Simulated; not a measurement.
# Li4Si: a trial structure relaxed, part 2 of 3

Aim: relax a trial structure of Li4Si and see where it ends.

DFT PBE, scalar-relativistic, plane waves, PAW. Earlier steps stand in the parts before.

### Step 3. Rough relaxation on the coarse mesh

Contents of input.yaml:

```yaml
crystal:
  lattice:
    - [4.62098881, 0.0, 0.0]
    - [0.0, 4.62098881, 0.0]
    - [0.0, 0.0, 6.84821762]
  atoms:
    - { symbol: Li, position: [0.27007307, 0.27007307, 0.16716272] }
    - { symbol: Li, position: [0.72992693, 0.72992693, 0.16716272] }
    - { symbol: Li, position: [0.72992693, 0.27007307, 0.66716272] }
    - { symbol: Li, position: [0.27007307, 0.72992693, 0.66716272] }
    - { symbol: Li, position: [0.72992693, 0.27007307, 0.33283728] }
    - { symbol: Li, position: [0.27007307, 0.72992693, 0.33283728] }
    - { symbol: Li, position: [0.27007307, 0.27007307, 0.83283728] }
    - { symbol: Li, position: [0.72992693, 0.72992693, 0.83283728] }
    - { symbol: Si, position: [0.0, 0.0, 0.25] }
    - { symbol: Si, position: [0.0, 0.0, 0.75] }
basis:
  ecutwfc: 420
kpoints:
  mp_grid: { grid: [4, 4, 4] }
hamiltonian:
  xc: pbe
scf:
  occupations: { method: gaussian, width: 0.1 }
  lower_state_search: "off"
output:
  forces: true
  stress: true
  eigenvalues: true
relax:
  adjacent_minimum: "off"
  f_tol: 0.04
  max_steps: 70
  cell: { stress_tol: 0.4 }
```

Launch:

```console
dft run input.yaml --threads 1 --pin off --max-ram 2560MiB --backend cpu --events-out ev --progress --plain --runs-dir out
```

The log of the run:

```text
Warning: RAYON_NUM_THREADS=1 ignored (pool sized by the plan → 1); use --threads N
Engine: dft, x86_64-unknown-linux-gnu
Pseudopotentials: kind: paw
Pseudopotential: Li, paw, valence charge 3, recommended cutoff 420 eV (normal), Li.paw
Pseudopotential: Si, paw, valence charge 4, recommended cutoff 420 eV (normal), Si.paw
Functional definition: PBE
  parameter kappa = 0.804
  parameter beta = 0.06672455060314922
  exchange = pbe_x(kappa = kappa, mu = beta*pi^2/3)
  correlation = pbe_c(beta = beta)
Crystal: 10 atoms, lattice volume = 146.234 Å³
Basis set: ecut = 420 eV, 2855 PW (Γ), exchange–correlation on 64×64×96 points (8 copies of the dense FFT grid, shifted against one another)
Bands: 26, of which v1, the nominal top of the filled ones, is band 16 counted from 1 (15 counted from 0)
Symmetry: 16 space group operations
Space group: P42/mcm (ITA 132), of the structure as read, at distance tolerance 5.3e-5 Å
k-points: 18 of 64
Non-local potential: Li, projectors of the file, l = 0: 3, l = 1: 2, l = 2: 1
Non-local potential: Si, projectors of the file, l = 0: 2, l = 1: 2, l = 2: 2
PAW form: soft (Blöchl's): semilocal exchange-correlation on the pseudo side does not see the compensation charge
PAW one-centre angular grid: Li, 110 points (default); XC on 64 Gauss nodes
PAW one-centre angular grid: Si, 110 points (default); XC on 64 Gauss nodes
Initial density: superposition of atomic densities (neutral atoms: chi_scale 0, normalization atom), corrected by the library's trained network
Initial wavefunctions: pseudopotential atomic-orbital guess
Functional: x = pbe(κ = 0.804, μ = 0.2195149727645171), c = pbe(β = 0.06672455060314922)
SCF iter   1: F=—  HF=-2895.060902 eV  |F-HF|=—  |Δ(HF+E_count)|=         —  Δρ=5.30e-3  dr2=1.44e-1  ethr=1.77e-3  ⟨swp⟩=7.9  Hψ=2607  notcnv=0  defer=1
preconditioner: auto → Kerker (q_TF=auto, 2.118 Å⁻¹)  [metal: Δε(μ)=0.092 eV  Ē_g=5.975 eV  σ=0.100 eV  W_gap=0.48  n_scr=20 (ndim 8)  ℏωp=12.3 eV  f_vac=0.000  D(μ)=5.14/eV (n_scr^D=36)]
SCF iter   2: F=—  HF=-2895.041569 eV  |F-HF|=—  |Δ(HF+E_count)|=   1.93e-2  Δρ=2.96e-3  dr2=4.45e-2  ethr=4.51e-4  ⟨swp⟩=1.0  Hψ=612  notcnv=0  defer=2
SCF iter   3: F=—  HF=-2895.034880 eV  |F-HF|=—  |Δ(HF+E_count)|=   6.69e-3  Δρ=6.04e-4  dr2=1.07e-3  ethr=1.39e-4  ⟨swp⟩=1.7  Hψ=454  notcnv=0  defer=2
SCF iter   4: F=—  HF=-2895.034680 eV  |F-HF|=—  |Δ(HF+E_count)|=   1.99e-4  Δρ=2.02e-4  dr2=1.03e-4  ethr=3.35e-6  ⟨swp⟩=2.0  Hψ=546  notcnv=0  defer=2
SCF iter   5: F=—  HF=-2895.034668 eV  |F-HF|=—  |Δ(HF+E_count)|=   1.18e-5  Δρ=4.52e-5  dr2=3.93e-6  ethr=3.22e-7  ⟨swp⟩=2.1  Hψ=495  notcnv=0  defer=2
SCF iter   6: F=—  HF=-2895.034782 eV  |F-HF|=—  |Δ(HF+E_count)|=   1.14e-4  Δρ=7.32e-6  dr2=1.46e-7  ethr=1.23e-8  ⟨swp⟩=2.3  Hψ=559  notcnv=0  defer=2
SCF iter   7: F=-2895.034782 eV  HF=-2895.034782 eV  |F-HF|=4.46e-10  |Δ(HF+E_count)|=   5.28e-9  Δρ=2.13e-6  dr2=9.63e-9  ethr=3.13e-10  ⟨swp⟩=9.1  Hψ=2045  notcnv=0
SCF 1 converged in 7 iterations: F = -2895.034782 eV  dr2 = 9.63e-9
relax step   1: F+E_penalty+E_count = -2895.03478237 eV  Δ(F+E_penalty+E_count) = +0.000e0 eV  max|allowed force component| = 3.129e0 eV/Å  Δτ_max = 0.0000 Å  P = +30.170 GPa  Ω = 146.234 Å³  (7 SCF iters, dr2 threshold 1.00e-7 eV, accepted)
Crystal: 10 atoms, lattice volume = 167.491 Å³
Basis set: ecut = 420 eV, 3275 PW (Γ), exchange–correlation on 64×64×96 points (8 copies of the dense FFT grid, shifted against one another)
Initial density: handed on by an earlier stage of this run
Initial wavefunctions: those handed on with the density
iter 1 solved again at ethr=1.93e-3 eV; its pass at ethr=3.10e-3 eV (dr2=6.16e-1 eV) is discarded
SCF iter   1: F=—  HF=-2899.665378 eV  |F-HF|=—  |Δ(HF+E_count)|=         —  Δρ=1.09e-2  dr2=6.17e-1  ethr=1.93e-3  ⟨swp⟩=1.2  Hψ=2691  notcnv=0
preconditioner: auto → Kerker (q_TF=auto, 2.071 Å⁻¹)  [metal: Δε(μ)=0.061 eV  Ē_g=5.542 eV  σ=0.100 eV  W_gap=0.33  n_scr=28 (ndim 8)  ℏωp=11.5 eV  f_vac=0.000  D(μ)=5.70/eV (n_scr^D=36)]
SCF iter   2: F=—  HF=-2899.568205 eV  |F-HF|=—  |Δ(HF+E_count)|=   9.72e-2  Δρ=5.63e-3  dr2=1.60e-1  ethr=1.93e-3  ⟨swp⟩=1.0  Hψ=468  notcnv=0
SCF iter   3: F=—  HF=-2899.539338 eV  |F-HF|=—  |Δ(HF+E_count)|=   2.89e-2  Δρ=1.31e-3  dr2=4.29e-3  ethr=5.01e-4  ⟨swp⟩=1.7  Hψ=512  notcnv=0
SCF iter   4: F=—  HF=-2899.539894 eV  |F-HF|=—  |Δ(HF+E_count)|=   5.56e-4  Δρ=5.81e-4  dr2=1.56e-3  ethr=1.34e-5  ⟨swp⟩=2.4  Hψ=729  notcnv=0
SCF iter   5: F=—  HF=-2899.539599 eV  |F-HF|=—  |Δ(HF+E_count)|=   2.95e-4  Δρ=9.12e-5  dr2=3.00e-5  ethr=4.88e-6  ⟨swp⟩=1.2  Hψ=453  notcnv=0
SCF iter   6: F=—  HF=-2899.539811 eV  |F-HF|=—  |Δ(HF+E_count)|=   2.12e-4  Δρ=2.54e-5  dr2=1.99e-6  ethr=9.36e-8  ⟨swp⟩=2.6  Hψ=696  notcnv=0
SCF iter   7: F=-2899.539811 eV  HF=-2899.539811 eV  |F-HF|=1.56e-8  |Δ(HF+E_count)|=   1.80e-8  Δρ=5.60e-6  dr2=1.14e-7  ethr=3.12e-9  ⟨swp⟩=7.5  Hψ=2202  notcnv=0
SCF 2 converged in 7 iterations: F = -2899.539811 eV  dr2 = 1.14e-7
relax step   2: F+E_penalty+E_count = -2899.53981080 eV  Δ(F+E_penalty+E_count) = -4.505e0 eV  max|allowed force component| = 1.902e0 eV/Å  Δτ_max = 0.0463 Å  P = +17.516 GPa  Ω = 167.491 Å³  energy of the carried Pulay correction = -9.567e-4 eV  (7 SCF iters, dr2 threshold 1.00e-6 eV, accepted)
Crystal: 10 atoms, lattice volume = 192.287 Å³
Basis set: ecut = 420 eV, 3737 PW (Γ), exchange–correlation on 64×64×96 points (8 copies of the dense FFT grid, shifted against one another)
SCF iter   1: F=—  HF=-2903.456548 eV  |F-HF|=—  |Δ(HF+E_count)|=         —  Δρ=1.80e-2  dr2=2.62e0  ethr=3.10e-3  ⟨swp⟩=9.4  Hψ=2573  notcnv=0  defer=2
preconditioner: auto → Kerker (q_TF=auto, 2.023 Å⁻¹)  [metal: Δε(μ)=0.071 eV  Ē_g=5.067 eV  σ=0.100 eV  W_gap=0.38  n_scr=28 (ndim 8)  ℏωp=10.7 eV  f_vac=0.000  D(μ)=4.14/eV (n_scr^D=28)]
SCF iter   2: F=—  HF=-2903.054812 eV  |F-HF|=—  |Δ(HF+E_count)|=   4.02e-1  Δρ=9.42e-3  dr2=7.04e-1  ethr=3.10e-3  ⟨swp⟩=1.1  Hψ=613  notcnv=0  defer=9
SCF iter   3: F=—  HF=-2902.946421 eV  |F-HF|=—  |Δ(HF+E_count)|=   1.08e-1  Δρ=2.47e-3  dr2=3.09e-2  ethr=2.20e-3  ⟨swp⟩=2.2  Hψ=612  notcnv=0  defer=21
SCF iter   4: F=—  HF=-2902.943475 eV  |F-HF|=—  |Δ(HF+E_count)|=   2.95e-3  Δρ=7.53e-4  dr2=3.49e-3  ethr=9.66e-5  ⟨swp⟩=1.1  Hψ=613  notcnv=0  defer=55
SCF iter   5: F=—  HF=-2902.943237 eV  |F-HF|=—  |Δ(HF+E_count)|=   2.38e-4  Δρ=4.06e-4  dr2=1.07e-3  ethr=1.09e-5  ⟨swp⟩=1.0  Hψ=411  notcnv=0  defer=55
SCF iter   6: F=—  HF=-2902.943087 eV  |F-HF|=—  |Δ(HF+E_count)|=   1.50e-4  Δρ=1.02e-4  dr2=6.82e-5  ethr=3.35e-6  ⟨swp⟩=1.3  Hψ=440  notcnv=0  defer=55
SCF iter   7: F=—  HF=-2902.943235 eV  |F-HF|=—  |Δ(HF+E_count)|=   1.49e-4  Δρ=2.38e-5  dr2=3.54e-6  ethr=2.13e-7  ⟨swp⟩=2.1  Hψ=528  notcnv=0  defer=55
SCF iter   8: F=-2902.943235 eV  HF=-2902.943235 eV  |F-HF|=2.98e-8  |Δ(HF+E_count)|=   4.38e-7  Δρ=3.65e-6  dr2=7.68e-8  ethr=3.12e-9  ⟨swp⟩=10.7  Hψ=2407  notcnv=0
SCF 3 converged in 8 iterations: F = -2902.943235 eV  dr2 = 7.68e-8
relax step   3: F+E_penalty+E_count = -2902.94323488 eV  Δ(F+E_penalty+E_count) = -3.403e0 eV  max|allowed force component| = 5.587e-1 eV/Å  Δτ_max = 0.1060 Å  P = +7.180 GPa  Ω = 192.287 Å³  energy of the carried Pulay correction = -1.922e-3 eV  (8 SCF iters, dr2 threshold 1.00e-6 eV, accepted)
[... from here on, the SCF cycles and remarks between the steps are left out ...]
relax step   4: F+E_penalty+E_count = -2903.79724124 eV  Δ(F+E_penalty+E_count) = -8.540e-1 eV  max|allowed force component| = 2.400e-1 eV/Å  Δτ_max = 0.0173 Å  P = +3.099 GPa  Ω = 216.349 Å³  energy of the carried Pulay correction = -2.735e-3 eV  (6 SCF iters, dr2 threshold 1.00e-6 eV, accepted)
relax step   5: F+E_penalty+E_count = -2904.10868774 eV  Δ(F+E_penalty+E_count) = -3.114e-1 eV  max|allowed force component| = 1.568e-2 eV/Å  Δτ_max = 0.0320 Å  P = +0.643 GPa  Ω = 241.716 Å³  energy of the carried Pulay correction = -3.487e-3 eV  (6 SCF iters, dr2 threshold 1.00e-6 eV, accepted)
relax step   6: F+E_penalty+E_count = -2904.23420142 eV  Δ(F+E_penalty+E_count) = -1.255e-1 eV  max|allowed force component| = 5.065e-2 eV/Å  Δτ_max = 0.0814 Å  P = -0.152 GPa  Ω = 255.705 Å³  energy of the carried Pulay correction = -3.862e-3 eV  (6 SCF iters, dr2 threshold 1.00e-6 eV, accepted)
relax step   7: F+E_penalty+E_count = -2904.42396290 eV  Δ(F+E_penalty+E_count) = -1.898e-1 eV  max|allowed force component| = 1.379e-1 eV/Å  Δτ_max = 0.0523 Å  P = -0.522 GPa  Ω = 255.263 Å³  energy of the carried Pulay correction = -3.851e-3 eV  (6 SCF iters, dr2 threshold 1.00e-6 eV, accepted)
relax step   8: F+E_penalty+E_count = -2904.68008319 eV  Δ(F+E_penalty+E_count) = -2.561e-1 eV  max|allowed force component| = 1.949e-1 eV/Å  Δτ_max = 0.0516 Å  P = -0.635 GPa  Ω = 248.964 Å³  energy of the carried Pulay correction = -3.685e-3 eV  (5 SCF iters, dr2 threshold 1.00e-6 eV, accepted)
relax step   9: F+E_penalty+E_count = -2905.00590376 eV  Δ(F+E_penalty+E_count) = -3.258e-1 eV  max|allowed force component| = 2.454e-1 eV/Å  Δτ_max = 0.0576 Å  P = -0.639 GPa  Ω = 240.729 Å³  energy of the carried Pulay correction = -3.459e-3 eV  (5 SCF iters, dr2 threshold 1.00e-6 eV, accepted)
relax step  10: F+E_penalty+E_count = -2905.41302798 eV  Δ(F+E_penalty+E_count) = -4.071e-1 eV  max|allowed force component| = 3.014e-1 eV/Å  Δτ_max = 0.0634 Å  P = -0.678 GPa  Ω = 231.876 Å³  energy of the carried Pulay correction = -3.207e-3 eV  (5 SCF iters, dr2 threshold 1.00e-6 eV, accepted)
relax step  11: F+E_penalty+E_count = -2905.88994207 eV  Δ(F+E_penalty+E_count) = -4.769e-1 eV  max|allowed force component| = 3.480e-1 eV/Å  Δτ_max = 0.0648 Å  P = -0.740 GPa  Ω = 222.347 Å³  energy of the carried Pulay correction = -2.922e-3 eV  (6 SCF iters, dr2 threshold 1.00e-6 eV, accepted)
relax step  12: F+E_penalty+E_count = -2906.37627722 eV  Δ(F+E_penalty+E_count) = -4.863e-1 eV  max|allowed force component| = 3.673e-1 eV/Å  Δτ_max = 0.0639 Å  P = -0.633 GPa  Ω = 212.226 Å³  energy of the carried Pulay correction = -2.604e-3 eV  (6 SCF iters, dr2 threshold 1.00e-6 eV, accepted)
relax step  13: F+E_penalty+E_count = -2906.73731320 eV  Δ(F+E_penalty+E_count) = -3.610e-1 eV  max|allowed force component| = 2.612e-1 eV/Å  Δτ_max = 0.0882 Å  P = +0.085 GPa  Ω = 200.833 Å³  energy of the carried Pulay correction = -2.224e-3 eV  (6 SCF iters, dr2 threshold 1.00e-6 eV, accepted)
relax step  14: F+E_penalty+E_count = -2906.72908136 eV  Δ(F+E_penalty+E_count) = +8.232e-3 eV  max|allowed force component| = 2.629e-1 eV/Å  Δτ_max = 0.1901 Å  P = -0.723 GPa  Ω = 207.199 Å³  energy of the carried Pulay correction = -2.439e-3 eV  (6 SCF iters, dr2 threshold 1.00e-6 eV, rejected (line search))
relax step  15: F+E_penalty+E_count = -2906.82131557 eV  Δ(F+E_penalty+E_count) = -8.400e-2 eV  max|allowed force component| = 1.128e-2 eV/Å  Δτ_max = 0.0926 Å  P = -0.057 GPa  Ω = 202.294 Å³  energy of the carried Pulay correction = -2.274e-3 eV  (7 SCF iters, accepted)
relax step  16: F+E_penalty+E_count = -2907.00417206 eV  Δ(F+E_penalty+E_count) = -1.829e-1 eV  max|allowed force component| = 1.124e-2 eV/Å  Δτ_max = 0.0000 Å  P = +0.731 GPa  Ω = 202.294 Å³  stress off target by 1.18e0 GPa  SCF on the basis re-selected at this cell (its energy is not comparable with the rows above)  (6 SCF iters)
relax step  17: F+E_penalty+E_count = -2907.03384987 eV  Δ(F+E_penalty+E_count) = -2.968e-2 eV  max|allowed force component| = 2.246e-2 eV/Å  Δτ_max = 0.0246 Å  P = +0.211 GPa  Ω = 209.881 Å³  energy of the carried Pulay correction = -2.487e-4 eV  (6 SCF iters, dr2 threshold 1.00e-6 eV, accepted)
iter 1 solved again at ethr=2.33e-8 eV; its pass at ethr=3.10e-3 eV (dr2=7.45e-6 eV) is discarded
SCF iter   1: F=—  HF=-2907.033931 eV  |F-HF|=—  |Δ(HF+E_count)|=         —  Δρ=9.46e-5  dr2=6.37e-7  ethr=2.33e-8  ⟨swp⟩=3.4  Hψ=3630  notcnv=0
preconditioner: auto → Kerker (q_TF=auto, 1.994 Å⁻¹)  [metal: Δε(μ)=0.062 eV  Ē_g=5.339 eV  σ=0.100 eV  W_gap=0.33  n_scr=26 (ndim 8)  ℏωp=10.3 eV  f_vac=0.000  D(μ)=3.23/eV (n_scr^D=18)]
SCF iter   2: F=—  HF=-2907.034044 eV  |F-HF|=—  |Δ(HF+E_count)|=   1.13e-4  Δρ=4.78e-5  dr2=1.76e-7  ethr=1.99e-9  ⟨swp⟩=2.0  Hψ=757  notcnv=0
SCF iter   3: F=—  HF=-2907.034096 eV  |F-HF|=—  |Δ(HF+E_count)|=   5.15e-5  Δρ=9.45e-6  dr2=4.69e-8  ethr=5.51e-10  ⟨swp⟩=2.0  Hψ=757  notcnv=0
SCF iter   4: F=—  HF=-2907.034098 eV  |F-HF|=—  |Δ(HF+E_count)|=   1.90e-6  Δρ=1.86e-6  dr2=8.20e-9  ethr=1.47e-10  ⟨swp⟩=2.3  Hψ=560  notcnv=0
SCF iter   5: F=-2907.034098 eV  HF=-2907.034098 eV  |F-HF|=3.12e-10  |Δ(HF+E_count)|=   5.46e-8  Δρ=2.22e-7  dr2=2.15e-10  ethr=2.00e-11  ⟨swp⟩=5.2  Hψ=1548  notcnv=0
SCF 18 converged in 5 iterations: F = -2907.034098 eV  dr2 = 2.15e-10
relax step  18: F+E_penalty+E_count = -2907.03409775 eV  Δ(F+E_penalty+E_count) = -2.479e-4 eV  max|allowed force component| = 2.243e-2 eV/Å  Δτ_max = 0.0000 Å  P = +0.211 GPa  Ω = 209.881 Å³  stress off target by 2.79e-1 GPa  SCF on the basis re-selected at this cell (its energy is not comparable with the rows above)  (5 SCF iters)
basis re-selected at this cell: Δ(F+E_penalty+E_count) = -2.479e-4 eV, ΔP = -0.000 GPa vs the last step (what re-selecting the basis moved, of the pressure what is left beyond the Pulay correction that the steps carried, after the strain that the cell walked since its last selection, with what the two solves' SCF thresholds leave and, on support functions, any second-order correction that the steps lacked; it is no measure of the basis error at this ecutwfc). This SCF's stress stands 2.79e-1 GPa from its target on what of the cell is left free (relax.cell.stress_tol is 4.00e-1 GPa) and its largest allowed force component is 2.24e-2 eV/Å (relax.f_tol is 4.00e-2 eV/Å): within both
SCF converged after 5 iterations
Free energy (F): -2907.034098 eV
Harris-Foulkes:  -2907.034098 eV  (|F-HF|=3.12e-10)
Internal energy: -2907.017930 eV  (E = F + TS)
E sigma→0 (E₀):  -2907.026014 eV
Entropy (-TS):   -0.016168 eV (-1.617 meV/atom)
Fermi energy:    1.953950 eV
--- Per-component energies (eV) ---
  E_band       = -736.453583
  E_kinetic    = 247.612176
  E_local      = -1198.831410  (includes V_loc(G=0)·N_el)
  E_nonlocal   = -213.283788
  E_hartree    = 364.944954
  E_xc         = -190.544780
  E_vxc        = -196.513765  (∫ρ·V_xc dr)
  E_paw        = -1192.730134  (= ΣΔE_a)
  E_vpaw       = -105.326939  (= ΣTr[D̂ρ^β])
  E_aug_tail   = 0.000118  (compensation charges beyond the density's cutoff)
  E_ewald      = -724.185065
  E_smearing   = -0.016168  (= −TS)
  E_closure    = 0.000000  (closes the sum)
  Σ components = -2907.034098   (vs F -2907.034098, Δ=0.00e0)
--- Forces (eV/Å), atoms counted from 1 ---
  atom   1  Li     0.02242637     0.02242637     0.00381467
  atom   2  Li    -0.02242637    -0.02242637     0.00381467
  atom   3  Li    -0.02242637     0.02242637     0.00381467
  atom   4  Li     0.02242637    -0.02242637     0.00381467
  atom   5  Li    -0.02242637     0.02242637    -0.00381467
  atom   6  Li     0.02242637    -0.02242637    -0.00381467
  atom   7  Li     0.02242637     0.02242637    -0.00381467
  atom   8  Li    -0.02242637    -0.02242637    -0.00381467
  atom   9  Si     0.00000000     0.00000000     0.00000000
  atom  10  Si    -0.00000000     0.00000000     0.00000000
  max |Σ_I F_I| component: 2.08e-17 eV/Å
--- Stress (GPa, compression-positive) ---
        0.278977      -0.000000       0.000000
       -0.000000       0.278977       0.000000
        0.000000       0.000000       0.075641
  P = ⅓ Tr σ = 0.2112 GPa (2.112 kbar)
--- Band table (eV; the first three rows and the last of 18) ---
  k-point 0: bands = ["-44.9700", "-44.9616", "-44.9616", "-44.9535", "-44.9441", "-44.9363", "-44.9363", "-44.9289", "-6.7753", "-2.4822", "-1.3222", "-0.6994", "-0.5248", "-0.5248", "1.0565", "2.8953", "3.0813", "3.0813", "3.1964", "3.1964", "3.8532", "3.8532", "4.0058", "4.5878", "5.3392", "5.7503"]
  k-point 1: bands = ["-44.9662", "-44.9579", "-44.9579", "-44.9499", "-44.9479", "-44.9400", "-44.9400", "-44.9325", "-6.4686", "-4.0662", "-0.4347", "-0.2536", "-0.2536", "0.6501", "1.3780", "1.8160", "1.8160", "1.9065", "3.4289", "3.4289", "3.8835", "4.2994", "4.5691", "4.5691", "5.8742", "5.8795"]
  k-point 2: bands = ["-44.9570", "-44.9570", "-44.9491", "-44.9491", "-44.9489", "-44.9489", "-44.9412", "-44.9412", "-5.5554", "-5.5554", "0.3335", "0.3335", "0.5462", "0.5462", "0.5469", "0.5469", "2.3356", "2.3356", "4.0178", "4.0178", "4.0596", "4.0596", "4.0600", "4.0600", "5.3274", "5.3274"]
  k-point 17: bands = ["-44.9554", "-44.9554", "-44.9491", "-44.9491", "-44.9489", "-44.9489", "-44.9428", "-44.9428", "-5.4998", "-5.4998", "-0.1494", "-0.1494", "-0.1493", "-0.1493", "0.7826", "0.7826", "3.7071", "3.7071", "3.7078", "3.7078", "4.0694", "4.0694", "6.2879", "6.2879", "6.2906", "6.2906"]
--- Relaxed structure (16 steps of the walk, 15 accepted, 2 SCFs on fresh bases) ---
  F+E_penalty+E_count = -2907.03409775 eV   max|allowed force component| = 2.243e-2 eV/Å   (the final SCF, on the basis selected at the relaxed cell)
  cell:  # Å, volume = 209.8814 Å³
    - [6.26958171774364, -5.4055877117806336e-33, 0.0]
    - [-5.574512327773778e-33, 6.26958171774364, 0.0]
    - [0.0, 0.0, 5.339453200221023]
  atoms:
    - { symbol: Li, position: [0.2748080284392888, 0.2748080284392888, 0.2498053137872498] }
    - { symbol: Li, position: [0.7251919715607112, 0.7251919715607112, 0.24980531378724977] }
    - { symbol: Li, position: [0.7251919715607112, 0.2748080284392888, 0.7498053137872499] }
    - { symbol: Li, position: [0.2748080284392888, 0.7251919715607112, 0.7498053137872499] }
    - { symbol: Li, position: [0.7251919715607112, 0.2748080284392888, 0.2501946862127502] }
    - { symbol: Li, position: [0.2748080284392888, 0.7251919715607112, 0.2501946862127502] }
    - { symbol: Li, position: [0.2748080284392888, 0.2748080284392888, 0.75019468621275] }
    - { symbol: Li, position: [0.7251919715607112, 0.7251919715607112, 0.75019468621275] }
    - { symbol: Si, position: [-4.598661337315793e-19, -9.572723600126744e-19, 0.25] }
    - { symbol: Si, position: [-4.598661337315799e-19, -9.572723600126744e-19, 0.75] }
```

Wall time 79 s (1 thread of AMD EPYC 7B13 (Zen 3), shared host); peak memory 0.5 GiB.

Relaxation path:

```
step  energy from step 1 (eV/cell)  largest force component (eV/Å)  pressure (GPa)  volume (Å³)
   1                        0.0000                          3.1290           30.17       146.23
   2                       -4.5050                          1.9018           17.52       167.49
   3                       -7.9085                          0.5587            7.18       192.29
   4                       -8.7625                          0.2400            3.10       216.35
   5                       -9.0739                          0.0157            0.64       241.72
   6                       -9.1994                          0.0506           -0.15       255.71
   7                       -9.3892                          0.1379           -0.52       255.26
   8                       -9.6453                          0.1949           -0.63       248.96
   9                       -9.9711                          0.2454           -0.64       240.73
  10                      -10.3782                          0.3014           -0.68       231.88
  11                      -10.8552                          0.3480           -0.74       222.35
  12                      -11.3415                          0.3673           -0.63       212.23
  13                      -11.7025                          0.2612            0.08       200.83
  14                      -11.6943                          0.2629           -0.72       207.20
  15                      -11.7865                          0.0113           -0.06       202.29
  16                      -11.9694                          0.0112            0.73       202.29
  17                      -11.9991                          0.0225            0.21       209.88
  18                      -11.9993                          0.0224            0.21       209.88
```

Step 1 is the start. Steps 16, 18 each repeat the geometry before them on a plane-wave basis chosen anew, so the energy can jump there without any move. Step 14 was tried and not accepted.

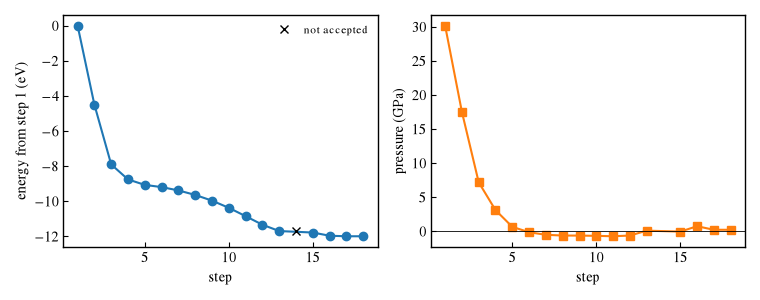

Energy and pressure along the relaxation.

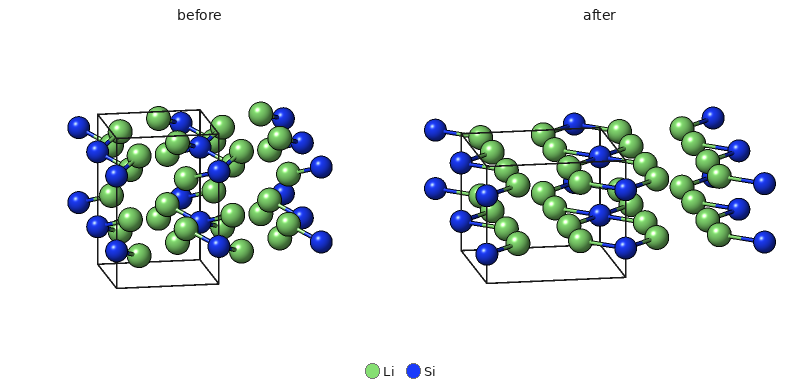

The structure before (left) and after (right) the relaxation, drawn at the same scale.

|  | before | after | change |
| --- | --- | --- | --- |
| a (Å) | 4.621 | 6.270 | +35.7 % |
| b (Å) | 4.621 | 6.270 | +35.7 % |
| c (Å) | 6.848 | 5.339 | -22.0 % |
| volume (Å³/atom) | 14.62 | 20.99 | +43.5 % |
| shortest distance (Å) | 1.854 | 2.437 | +31.4 % |
| space group (0.01 Å) | P4_2/mcm | P4/mmm | changed |

Forces and stress were held to the start's 16 operations: a distortion of lower symmetry was not tested.

(Continued in part 3 of 3.)
